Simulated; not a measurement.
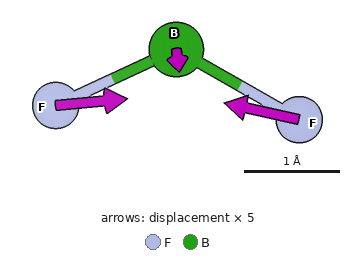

This is a relaxation of BF$_{2}$ (multiplicity 2). The starting structure is drawn; purple arrows show the displacements, magnified 5 times. The two geometries are superimposed by the best rigid fit.

The picture is a ball-and-stick view, seen at a tilt.

The run prepares the start of a later molecular dynamics calculation, from a guessed geometry.

Theory: UKS PBE0/def2-SVP. Settings: collinear spin; force threshold 0.02 eV/Å; at most 40 steps.

**Atoms of which element are displaced furthest, and by how much?**

Fluorine: up to 0.16 Å, against 0.05 Å for boron.

**What happened in the run?**

The atom that moves furthest after the best rigid fit is an F atom (0.16 Å). By element the largest moves are F 0.16 Å, B 0.05 Å. Some distances before and after: B–F 1.494 → 1.307 Å. Over 4 geometry steps the energy falls by 111.0 kJ/mol. Largest force component: 5.3 eV/Å at the start, 0.00069 eV/Å at the end.

Cost: the PBE0/def2-SVP relaxation behind this (3 atoms in its input) needed 6.7 s on one thread of Arm Neoverse V1, with a peak memory of 0.098 GiB. The host was shared with other jobs. The program was a development build.
